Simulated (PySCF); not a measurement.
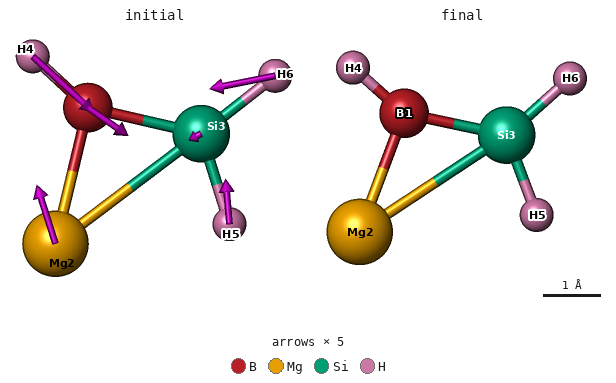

The structure of MgBSiH3 before (left) and after (right) a relaxation, at one scale. The purple arrows give the displacements, 5 times their true length.

Style: ball-and-stick. Shown face on.

It is one of the separated reactants of a reaction.

Level of theory: PySCF, RKS PBE-D4/def2-SVP, density fitting. 

> Describe what moved and what it gained.

The energy falls by 92.6 kJ/mol in 11 geometry steps. H4 moves most after the best rigid fit: 0.29 Å. Largest moves by element: H 0.29 Å, Mg 0.22 Å, B 0.18 Å, Si 0.05 Å. Some distances before and after: B1–Mg2 2.478 → 2.243 Å, B1–Si3 2.057 → 1.854 Å, Si3–H5 1.672 → 1.506 Å, Mg2–Si3 3.243 → 3.125 Å. Bond angles that change, for instance: Mg2–B1–H4 119.2° → 111.0°, Mg2–B1–Si3 90.8° → 98.9°, B1–Si3–H6 129.2° → 126.5°. Cost: 46 s on 2 threads of Arm Neoverse V1, with other jobs on the host.
